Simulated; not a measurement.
# GaN: how the settings move a single-point run, part 2 of 2

Question: which choices in the input matter for GaN? The cell is built on a prototype (CsCl type) and needn't be the phase found in nature.

Reference level DFT, HSE06, plane waves, PAW. The steps go on from the part before.

## 6. Variant: exchange pbe, correlation pbe, coeff 0.1, omega 0.2078

input.yaml

```yaml
crystal:
  lattice:
    - [2.6955546006, 0.0, 0.0]
    - [0.0, 2.6955546006, 0.0]
    - [0.0, 0.0, 2.6955546006]
  atoms:
    - { symbol: Ga, position: [0.0, 0.0, 0.0] }
    - { symbol: "N", position: [0.5, 0.5, 0.5] }
kpoints:
  mp_grid: { grid: [4, 4, 4] }
hamiltonian:
  xc:
    exchange: pbe
    correlation: pbe
    exx: { coeff: 0.1, omega: 0.2078 }
scf:
  occupations: { method: fermi_dirac, width: 0.02 }
  n_extra_bands: 4
output:
  forces: true
  stress: true
  eigenvalues: true
```

On the command line:

```console
$ dft run input.yaml --threads 4 --pin off --max-ram 3686MiB --backend cpu --events-out ev --progress --plain --runs-dir out
```

What it wrote (excerpt; [...] marks lines left out):

```text
Warning: output.stress: scf.convergence.dr2_threshold = 1e-7 eV (the SCF's general default) is looser than the 2e-10 eV advised for a printed stress (1e-10 eV for each atom of the cell: 2). What an SCF threshold leaves in a stress goes as its square root, and in the free energy as the [...]
Warning: output.stress: scf.exx.energy_threshold = 1e-6 eV is looser than the 2e-8 eV advised for a stress under a hybrid functional (1e-8 eV for each atom of the cell: 2). Every SCF of the exchange loop can meet its threshold on dr2 while the loop round them stops early: no threshold on [...]
Warning: RAYON_NUM_THREADS=4 ignored (pool sized by the plan → 4); use --threads N
scf.n_extra_bands = 4 over 9 filled bands (N_el = 18.0): the run solves 13 bands
[...]
Pseudopotentials: kind: paw
Pseudopotential: Ga, paw, valence charge 13, recommended cutoff 420 eV (normal), Ga.paw
Pseudopotential: N, paw, valence charge 5, recommended cutoff 420 eV (normal), N.paw
Functional definition: unnamed
[...]
Crystal: 2 atoms, lattice volume = 19.586 Å³
Basis set: ecut = 420 eV, 389 PW (Γ), exchange–correlation on 40×40×40 points (8 copies of the dense FFT grid, shifted against one another)
[...]
SCF iter   2: F=-4164.700359 eV  HF=-4164.700359 eV  |F-HF|=6.24e-10  |Δ(HF+E_count)|=   6.03e-8  Δρ=3.59e-6  dr2=1.19e-9  ethr=2.70e-10  ⟨swp⟩=3.9  Hψ=359  notcnv=0
[...]
hybrid outer 2: dexx = +8.591e-9 eV, tail = 3.82e-9 eV, Δε = 2.27e-3 eV (about 1.35e-4 eV left of the loop's levels)
hybrid SCF converged: 2 outer / 9 inner (+7 warm-up), last move |dexx| = 8.59e-9 eV, tail = 3.82e-9 eV
Stability not checked: this state was not tested for a lower state beside it, because the functional holds exact exchange (a hybrid, or Hartree-Fock), whose exchange loop this test does not read (fock_operator; see scf.lower_state_search)
Free energy (F): -4164.700359 eV
Frozen-core exchange: fock
[...]
E sigma→0 (E₀):  -4164.697812 eV
Entropy (-TS):   -0.005094 eV (-2.547 meV/atom)
Fermi energy:    13.560170 eV
[...]
--- Forces (eV/Å), atoms counted from 1 ---
  atom   1  Ga     0.00000000     0.00000000     0.00000000
  atom   2  N      0.00000000    -0.00000000     0.00000000
[...]
--- Stress (GPa, compression-positive) ---
        4.185523       0.000000       0.000000
       -0.000000       4.185523       0.000000
        0.000000       0.000000       4.185523
  P = ⅓ Tr σ = 4.1855 GPa (41.855 kbar)
--- Band table (eV; the first three rows and the last of 10) ---
  k-point 0: bands = ["-5.0548", "-3.3239", "-3.3239", "-2.7795", "-2.7795", "-2.7795", "11.7668", "11.7668", "11.7668", "11.9437", "23.5760", "23.5760", "28.1401"]
[...]
```

Wall time 24 s (4 threads of an x86-64 CPU, shared host); peak memory 0.49 GiB.

After a change of functional the difference of the totals has no physical meaning; the pressure goes from -0.6 to 4.2 GPa. At this fixed cell a higher pressure means that this functional prefers a larger volume than the reference.

## 7. Changing settings: occupations.method methfessel_paxton, occupations.width 0.05

input.yaml

```yaml
crystal:
  lattice:
    - [2.6955546006, 0.0, 0.0]
    - [0.0, 2.6955546006, 0.0]
    - [0.0, 0.0, 2.6955546006]
  atoms:
    - { symbol: Ga, position: [0.0, 0.0, 0.0] }
    - { symbol: "N", position: [0.5, 0.5, 0.5] }
kpoints:
  mp_grid: { grid: [4, 4, 4] }
hamiltonian:
  xc: hse06
scf:
  occupations: { method: methfessel_paxton, width: 0.05 }
  n_extra_bands: 4
output:
  forces: true
  stress: true
  eigenvalues: true
```

On the command line:

```console
$ dft run input.yaml --threads 4 --pin off --max-ram 3686MiB --backend cpu --events-out ev --progress --plain --runs-dir out
```

What it wrote (excerpt; [...] marks lines left out):

```text
Warning: output.stress: scf.convergence.dr2_threshold = 1e-7 eV (the SCF's general default) is looser than the 2e-10 eV advised for a printed stress (1e-10 eV for each atom of the cell: 2). What an SCF threshold leaves in a stress goes as its square root, and in the free energy as the [...]
Warning: output.stress: scf.exx.energy_threshold = 1e-6 eV is looser than the 2e-8 eV advised for a stress under a hybrid functional (1e-8 eV for each atom of the cell: 2). Every SCF of the exchange loop can meet its threshold on dr2 while the loop round them stops early: no threshold on [...]
Warning: RAYON_NUM_THREADS=4 ignored (pool sized by the plan → 4); use --threads N
scf.n_extra_bands = 4 over 9 filled bands (N_el = 18.0): the run solves 13 bands
[...]
[... 4 set-up lines as earlier in the session ...]
[...]
Crystal: 2 atoms, lattice volume = 19.586 Å³
Basis set: ecut = 420 eV, 389 PW (Γ), exchange–correlation on 40×40×40 points (8 copies of the dense FFT grid, shifted against one another)
[...]
SCF iter   6: F=-4164.720896 eV  HF=-4164.720896 eV  |F-HF|=5.46e-12  |Δ(HF+E_count)|=   1.43e-9  S|Δr|=    0.00e0  Δρ=1.08e-7  dr2=1.89e-9  ethr=1.02e-11  ⟨swp⟩=3.9  Hψ=318  notcnv=0
[...]
hybrid outer 3: dexx = +1.008e-7 eV, tail = 4.28e-9 eV, Δε = 1.71e-3 eV (about 7.02e-5 eV left of the loop's levels)
hybrid SCF converged: 3 outer / 20 inner (+8 warm-up), last move |dexx| = 1.01e-7 eV, tail = 4.28e-9 eV
Stability not checked: this state was not tested for a lower state beside it, because the functional holds exact exchange (a hybrid, or Hartree-Fock), whose exchange loop this test does not read (fock_operator; see scf.lower_state_search)
Free energy (F): -4164.720896 eV
Frozen-core exchange: fock
[...]
E sigma→0 (E₀):  -4164.720255 eV
Entropy (-TS):   -0.002568 eV (-1.284 meV/atom)
Fermi energy:    13.318334 eV
[...]
--- Forces (eV/Å), atoms counted from 1 ---
  atom   1  Ga    -0.00000000     0.00000000     0.00000000
  atom   2  N      0.00000000     0.00000000     0.00000000
[...]
--- Stress (GPa, compression-positive) ---
       -0.640538       0.000000       0.000000
        0.000000      -0.640538       0.000000
        0.000000       0.000000      -0.640538
  P = ⅓ Tr σ = -0.6405 GPa (-6.405 kbar)
--- Band table (eV; the first three rows and the last of 10) ---
  k-point 0: bands = ["-6.4832", "-5.1864", "-5.1864", "-4.6741", "-4.6741", "-4.6741", "11.3131", "11.3131", "11.3131", "11.9885", "23.8950", "23.8950", "28.9751"]
[...]
```

Run time: 27 s. Hardware: 4 threads of an x86-64 CPU, shared host; peak memory 0.5 GiB.

Changing the smearing leaves the energy as it was (+0.3 meV/atom). Cost: 28 SCF cycles against 22.

## 8. Variant: mixing.ndim 30

input.yaml

```yaml
crystal:
  lattice:
    - [2.6955546006, 0.0, 0.0]
    - [0.0, 2.6955546006, 0.0]
    - [0.0, 0.0, 2.6955546006]
  atoms:
    - { symbol: Ga, position: [0.0, 0.0, 0.0] }
    - { symbol: "N", position: [0.5, 0.5, 0.5] }
kpoints:
  mp_grid: { grid: [4, 4, 4] }
hamiltonian:
  xc: hse06
scf:
  occupations: { method: fermi_dirac, width: 0.02 }
  n_extra_bands: 4
  mixing: { ndim: 30 }
  max_iter: 66
output:
  forces: true
  stress: true
  eigenvalues: true
```

On the command line:

```console
$ dft run input.yaml --threads 4 --pin off --max-ram 3686MiB --backend cpu --events-out ev --progress --plain --runs-dir out
```

What it wrote (excerpt; [...] marks lines left out):

```text
Warning: output.stress: scf.convergence.dr2_threshold = 1e-7 eV (the SCF's general default) is looser than the 2e-10 eV advised for a printed stress (1e-10 eV for each atom of the cell: 2). What an SCF threshold leaves in a stress goes as its square root, and in the free energy as the [...]
Warning: output.stress: scf.exx.energy_threshold = 1e-6 eV is looser than the 2e-8 eV advised for a stress under a hybrid functional (1e-8 eV for each atom of the cell: 2). Every SCF of the exchange loop can meet its threshold on dr2 while the loop round them stops early: no threshold on [...]
Warning: RAYON_NUM_THREADS=4 ignored (pool sized by the plan → 4); use --threads N
scf.n_extra_bands = 4 over 9 filled bands (N_el = 18.0): the run solves 13 bands
[...]
[... 4 set-up lines as earlier in the session ...]
[...]
Crystal: 2 atoms, lattice volume = 19.586 Å³
Basis set: ecut = 420 eV, 389 PW (Γ), exchange–correlation on 40×40×40 points (8 copies of the dense FFT grid, shifted against one another)
[...]
SCF iter   6: F=-4164.723423 eV  HF=-4164.723423 eV  |F-HF|=2.57e-9  |Δ(HF+E_count)|=   1.25e-8  Δρ=1.81e-6  dr2=8.08e-9  ethr=1.28e-11  ⟨swp⟩=4.0  Hψ=362  notcnv=0
[...]
hybrid outer 2: dexx = +4.661e-7 eV, tail = 3.59e-8 eV, Δε = 4.25e-3 eV (about 1.71e-4 eV left of the loop's levels)
hybrid SCF converged: 2 outer / 14 inner (+8 warm-up), last move |dexx| = 4.66e-7 eV, tail = 3.59e-8 eV
Stability not checked: this state was not tested for a lower state beside it, because the functional holds exact exchange (a hybrid, or Hartree-Fock), whose exchange loop this test does not read (fock_operator; see scf.lower_state_search)
Free energy (F): -4164.723423 eV
Frozen-core exchange: fock
[...]
E sigma→0 (E₀):  -4164.720876 eV
Entropy (-TS):   -0.005094 eV (-2.547 meV/atom)
Fermi energy:    13.316574 eV
[...]
--- Forces (eV/Å), atoms counted from 1 ---
  atom   1  Ga    -0.00000000     0.00000000     0.00000000
  atom   2  N      0.00000000     0.00000000     0.00000000
[...]
--- Stress (GPa, compression-positive) ---
       -0.643934       0.000000       0.000000
       -0.000000      -0.643934      -0.000000
        0.000000      -0.000000      -0.643934
  P = ⅓ Tr σ = -0.6439 GPa (-6.439 kbar)
--- Band table (eV; the first three rows and the last of 10) ---
  k-point 0: bands = ["-6.4831", "-5.1866", "-5.1866", "-4.6743", "-4.6743", "-4.6743", "11.3131", "11.3131", "11.3131", "11.9885", "23.8950", "23.8950", "28.9751"]
[...]
```

It took 22 s on 4 threads of an x86-64 CPU, shared host; peak memory 0.49 GiB.

Energy and cycle count are those of the reference, so the change (mixing) left the result and the number of cycles as they were.

## 9. Side by side

This closing draws on all 2 parts.

| run | ending | energy change | pressure (GPa) | gap (eV) | force (eV/Å) | cycles | time |
| --- | --- | --- | --- | --- | --- | --- | --- |
| reference | converged | 0 | -0.6 | 0.00 | 0.00 | 22 | 23 s |
| 1: mp_grid.grid [6, 6, 6], xc r2scan, ecutwfc 500 | converged | not comparable | 0.4 | 0.00 | 0.00 | 7 | 4.9 s |
| 2: mp_grid.grid [6, 6, 6], xc r2scan | converged | not comparable | 0.4 | 0.00 | 0.00 | 7 | 5.5 s |
| 3: xc wpbeh | converged | not comparable | 0.7 | 0.00 | 0.00 | 20 | 24 s |
| 4: exchange pbe, correlation pbe, coeff 0.1, omega 0.2078 | converged | not comparable | 4.2 | 0.00 | 0.00 | 16 | 24 s |
| 5: occupations.method methfessel_paxton, occupations.width 0.05 | converged | +0.3 meV/atom (σ→0) | -0.6 | 0.00 | 0.00 | 28 | 27 s |
| 6: mixing.ndim 30 | converged | 0.0 meV/atom | -0.6 | 0.00 | 0.00 | 22 | 22 s |

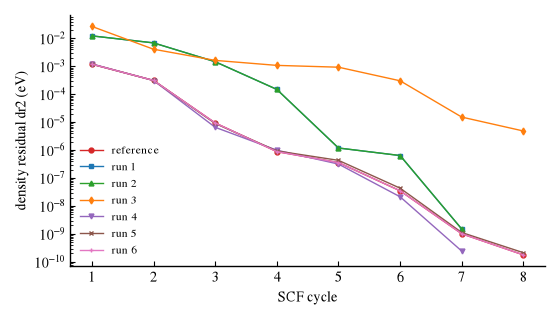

Residual by cycle in the longest SCF loop of each run; runs are numbered as in the table.

**Reading.** Of the variants the dearest is «occupations.method methfessel_paxton, occupations.width 0.05» (27 s), the cheapest «mp_grid.grid [6, 6, 6], xc r2scan, ecutwfc 500» (4.9 s), on a shared host.
